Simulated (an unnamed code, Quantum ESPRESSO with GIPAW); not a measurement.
# The ³¹P spectrum of Na₆B₄P₈O₂₉ glass and what it is made of

Borophosphate glass of composition Na₆B₄P₈O₂₉, as a cell of 47 atoms that classical molecular dynamics quenched from the melt and PBE relaxed. GIPAW shieldings (PBE, Quantum ESPRESSO) of its 8 P atoms became shifts by a line fitted to 6 measured values of crystals (zero: 85 % H₃PO₄ in water), with a scatter of 0.9 ppm. The spectrum is drawn for fast spinning at 14.1 T, each atom's line broadened by 4 ppm. The legend counts the atoms of each kind, Qⁿ having n bridging oxygens.

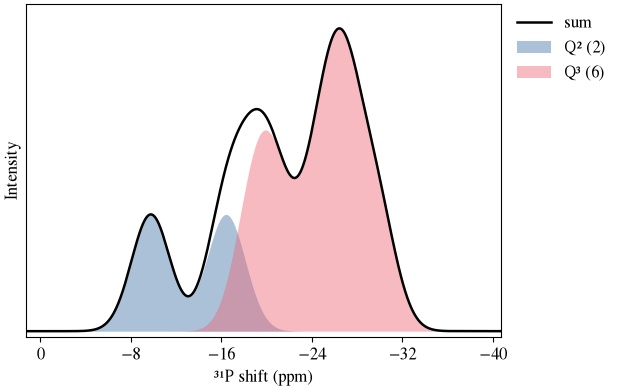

On average the isotropic shift is −13.1 ppm for Q² and −24.5 ppm for Q³. No two atoms of a glass have quite the same surroundings, which spreads their shifts into a band. Its humps here come from there being just 8 atoms. Real glasses cool far more slowly; the model shows how kinds of atom differ, and its counts of them shouldn't be taken over.

Values given without a source come from calculations.

Wall times in the study that this comes from, which may hold more runs than are used here (PBE, Na6B4P8O29, 47 atoms), on shared hosts:

| program | run | k-mesh | cutoff | hardware | wall time |
| --- | --- | --- | --- | --- | --- |
| unnamed code | cell relaxation | 2×2×2 | 420 eV | 4 threads of Arm Neoverse V1 | 8.1 min |
| unnamed code | SCF and fields at the nuclei | 2×2×2 | 420 eV | 4 threads of Arm Neoverse V1 | 37 s |

Each time is that of one step. Some steps read the files of earlier runs, which need not all be listed here.

[This study's Quantum ESPRESSO runs used a patched development version (8.0dev).]
